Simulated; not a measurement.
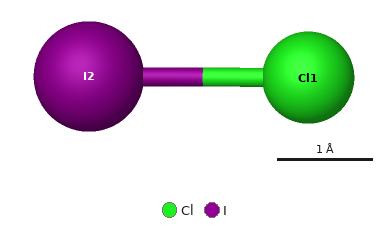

The input geometry (ball-and-stick view, seen on its broad side; atoms are numbered from 1 in the order of the input). Bond lengths as drawn: Cl–I 2.31 Å.

**Frequency calculation, with input and output: ICl**

System: ICl (iodine monochloride), SMILES ClI.
Method: wB97M-V/def2-TZVPD, RKS, core potentials def2-TZVPD.

The geometry was optimised with wB97M-V/def2-TZVPD. Figures and captions count atoms from 1; the log counts them from 0 in places.

### Output
```
Functional definition: wB97M-V
  name "wB97M-V"
  parameter omega = 0.3/bohr
  parameter cx = 0.15
  parameter cx01 = 1.007
  parameter cx10 = 0.259
  parameter css00 = 0.443
  parameter css04 = -1.437
  parameter css10 = -4.535
  parameter css20 = -3.390
  parameter css43 = 4.278
  parameter cos00 = 1.000
  parameter cos10 = 1.358
  parameter cos20 = 2.924
  parameter cos21 = -8.812
  parameter cos60 = -1.390
  parameter cos61 = 9.142
  parameter b = 6.0
  parameter c = 0.01
  gx(w, u) = 1 - cx + cx01*u + cx10*w
  gss(w, u) = css00 + css04*u^4 + css10*w + css20*w^2 + css43*w^4*u^3
  gos(w, u) = cos00 + cos10*w + (cos20 + cos21*u)*w^2 + (cos60 + cos61*u)*w^6
  exchange = spin_sum(e_x_unif_sr(omega)*gx(b97_w, b97_u_x)) + cx*exact_x_sr(omega) + exact_x_lr(omega)
  correlation = spin_sum(e_c_pw_mod_same_spin*gss(b97_w, b97_u_same))
      + integral(e_c_pw_mod_opposite_spin*gos(b97_w_opposite, b97_u_opposite)) + vv10(b, c)
723 factors; their error is unknown
196 factors; integrals over basis functions are off by at most 2.6e-5 eV
mean field evaluation 1: about -20622.4118 eV, gradient 1.2e1 eV
mean field evaluation 2: about -20622.6262 eV, gradient 8.8e0 eV
mean field evaluation 4: about -20622.7561 eV, gradient 3.1e-1 eV
mean field evaluation 8: about -20622.9084 eV, gradient 4.4e-1 eV
mean field evaluation 16: about -20622.9086 eV, gradient 6.5e-5 eV
mean field -20622.90862161 eV, -757.8779131346 hartree, gradient 6.5e-5 eV, S^2 0.000000; 0 other end points of the search recorded, 0 dependent functions left out
the calculation of the forces begins
reference -20622.90867727 eV, -757.8779151801 hartree; 21, 21 occupied and 84, 84 virtual orbitals, 723 factors
these checks for a lower state are left out or cut short: stability, starts, cluster_reference, orbital_swaps, neighbouring_geometries, increment
723 factors; their error is unknown
196 factors; integrals over basis functions are off by at most 2.6e-5 eV
mean field -20622.90862161 eV, -757.8779131345 hartree, gradient 2.8e-6 eV, S^2 0.000000; 0 other end points of the search recorded, 0 dependent functions left out
the calculation of the forces begins
reference -20622.90867727 eV, -757.8779151801 hartree; 21, 21 occupied and 84, 84 virtual orbitals, 723 factors
these checks for a lower state are left out or cut short: stability, starts, cluster_reference, orbital_swaps, neighbouring_geometries, increment
723 factors; their error is unknown
196 factors; integrals over basis functions are off by at most 2.6e-5 eV
mean field evaluation 32: about -20622.9086 eV, gradient 2.8e-6 eV
mean field -20622.90862161 eV, -757.8779131345 hartree, gradient 2.8e-6 eV, S^2 0.000000; 0 other end points of the search recorded, 0 dependent functions left out
the calculation of the forces begins
reference -20622.90867727 eV, -757.8779151801 hartree; 21, 21 occupied and 84, 84 virtual orbitals, 723 factors
these checks for a lower state are left out or cut short: stability, starts, cluster_reference, orbital_swaps, neighbouring_geometries, increment
723 factors; their error is unknown
196 factors; integrals over basis functions are off by at most 2.6e-5 eV
mean field -20622.90862161 eV, -757.8779131345 hartree, gradient 2.8e-6 eV, S^2 0.000000; 0 other end points of the search recorded, 0 dependent functions left out
the calculation of the forces begins
reference -20622.90867727 eV, -757.8779151801 hartree; 21, 21 occupied and 84, 84 virtual orbitals, 723 factors
these checks for a lower state are left out or cut short: stability, starts, cluster_reference, orbital_swaps, neighbouring_geometries, increment
723 factors; their error is unknown
196 factors; integrals over basis functions are off by at most 2.6e-5 eV
mean field -20622.90862161 eV, -757.8779131345 hartree, gradient 2.8e-6 eV, S^2 0.000000; 0 other end points of the search recorded, 0 dependent functions left out
the calculation of the forces begins
reference -20622.90867727 eV, -757.8779151801 hartree; 21, 21 occupied and 84, 84 virtual orbitals, 723 factors
these checks for a lower state are left out or cut short: stability, starts, cluster_reference, orbital_swaps, neighbouring_geometries, increment
723 factors; their error is unknown
196 factors; integrals over basis functions are off by at most 2.6e-5 eV
mean field -20622.90857328 eV, -757.8779113585 hartree, gradient 2.8e-6 eV, S^2 0.000000; 0 other end points of the search recorded, 0 dependent functions left out
the calculation of the forces begins
reference -20622.90862895 eV, -757.8779134046 hartree; 21, 21 occupied and 84, 84 virtual orbitals, 723 factors
these checks for a lower state are left out or cut short: stability, starts, cluster_reference, orbital_swaps, neighbouring_geometries, increment
723 factors; their error is unknown
196 factors; integrals over basis functions are off by at most 2.6e-5 eV
mean field evaluation 64: about -20622.9086 eV, gradient 2.8e-6 eV
mean field -20622.90856492 eV, -757.8779110513 hartree, gradient 2.8e-6 eV, S^2 0.000000; 0 other end points of the search recorded, 0 dependent functions left out
the calculation of the forces begins
reference -20622.90862057 eV, -757.8779130963 hartree; 21, 21 occupied and 84, 84 virtual orbitals, 723 factors
these checks for a lower state are left out or cut short: stability, starts, cluster_reference, orbital_swaps, neighbouring_geometries, increment
723 factors; their error is unknown
196 factors; integrals over basis functions are off by at most 2.6e-5 eV
mean field -20622.90862161 eV, -757.8779131345 hartree, gradient 2.8e-6 eV, S^2 0.000000; 0 other end points of the search recorded, 0 dependent functions left out
the calculation of the forces begins
reference -20622.90867727 eV, -757.8779151801 hartree; 21, 21 occupied and 84, 84 virtual orbitals, 723 factors
these checks for a lower state are left out or cut short: stability, starts, cluster_reference, orbital_swaps, neighbouring_geometries, increment
723 factors; their error is unknown
196 factors; integrals over basis functions are off by at most 2.6e-5 eV
mean field -20622.90862161 eV, -757.8779131345 hartree, gradient 2.8e-6 eV, S^2 0.000000; 0 other end points of the search recorded, 0 dependent functions left out
the calculation of the forces begins
reference -20622.90867727 eV, -757.8779151801 hartree; 21, 21 occupied and 84, 84 virtual orbitals, 723 factors
these checks for a lower state are left out or cut short: stability, starts, cluster_reference, orbital_swaps, neighbouring_geometries, increment
723 factors; their error is unknown
196 factors; integrals over basis functions are off by at most 2.6e-5 eV
mean field -20622.90862161 eV, -757.8779131345 hartree, gradient 2.8e-6 eV, S^2 0.000000; 0 other end points of the search recorded, 0 dependent functions left out
the calculation of the forces begins
reference -20622.90867727 eV, -757.8779151801 hartree; 21, 21 occupied and 84, 84 virtual orbitals, 723 factors
these checks for a lower state are left out or cut short: stability, starts, cluster_reference, orbital_swaps, neighbouring_geometries, increment
723 factors; their error is unknown
196 factors; integrals over basis functions are off by at most 2.6e-5 eV
mean field evaluation 96: about -20622.9086 eV, gradient 2.9e-6 eV
mean field -20622.90862161 eV, -757.8779131345 hartree, gradient 2.8e-6 eV, S^2 0.000000; 0 other end points of the search recorded, 0 dependent functions left out
the calculation of the forces begins
reference -20622.90867727 eV, -757.8779151801 hartree; 21, 21 occupied and 84, 84 virtual orbitals, 723 factors
these checks for a lower state are left out or cut short: stability, starts, cluster_reference, orbital_swaps, neighbouring_geometries, increment
723 factors; their error is unknown
196 factors; integrals over basis functions are off by at most 2.6e-5 eV
mean field -20622.90856492 eV, -757.8779110513 hartree, gradient 2.8e-6 eV, S^2 0.000000; 0 other end points of the search recorded, 0 dependent functions left out
the calculation of the forces begins
reference -20622.90862057 eV, -757.8779130963 hartree; 21, 21 occupied and 84, 84 virtual orbitals, 723 factors
these checks for a lower state are left out or cut short: stability, starts, cluster_reference, orbital_swaps, neighbouring_geometries, increment
723 factors; their error is unknown
196 factors; integrals over basis functions are off by at most 2.6e-5 eV
mean field -20622.90857328 eV, -757.8779113585 hartree, gradient 2.8e-6 eV, S^2 0.000000; 0 other end points of the search recorded, 0 dependent functions left out
the calculation of the forces begins
reference -20622.90862895 eV, -757.8779134046 hartree; 21, 21 occupied and 84, 84 virtual orbitals, 723 factors
Total energy: -20622.90867727 eV, -757.8779151801 hartree
Atom 0 at    -0.000000    -0.000000    -0.002796 Å, force    -0.000000    -0.000000     0.001746 eV/Å
Atom 1 at     0.000000     0.000000     2.309316 Å, force     0.000000    -0.000000    -0.001746 eV/Å
Dipole moment:    -0.000000     0.000000     0.246632 e Å
Vibrations: 406.06 cm⁻¹, zero-point energy 0.025173 eV
```

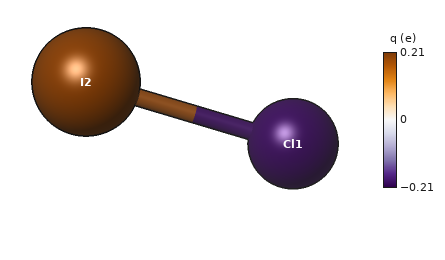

Mulliken charges, as the colour of each atom (ball-and-stick view, seen at an oblique angle; atoms are numbered from 1 in the order of the input). By element: Cl −0.20 and I +0.20 e.

This output came from the following input.

### Input
```yaml
crystal:
  periodic: [false, false, false]
  atoms:
    - {symbol: Cl, position_ang: [-0.000000, -0.000000, -0.002796]}
    - {symbol: I, position_ang: [0.000000, 0.000000, 2.309316]}
basis:
  gaussian:
    orbitals: def2-TZVPD
hamiltonian:
  xc: {name: wB97M-V}
phonons:
  temperatures:
    t_min: 298.15
    t_max: 298.15
    t_step: 1
```

Launched with:
```bash
dft run molecule.yaml --threads 1 --pin off --max-ram 3480MiB --events-out events.jsonl --progress --plain --runs-dir runs
```

### Results in brief

| quantity | value |
| --- | --- |
| outcome | converged |
| total energy | −757.877915 hartree |
| basis functions | 105 |
| largest force | 0.002 eV/Å |
| zero-point energy | 0.000925 hartree |
| dipole moment | 1.18 D |
| wavenumbers, lowest and highest | 406 cm⁻¹ |
| hardware | 1 thread of Intel Xeon @ 2.60GHz (Ice Lake), 24 GiB of memory available, shared host |
| wall time | 50 s |
| peak memory | 0.25 GiB |
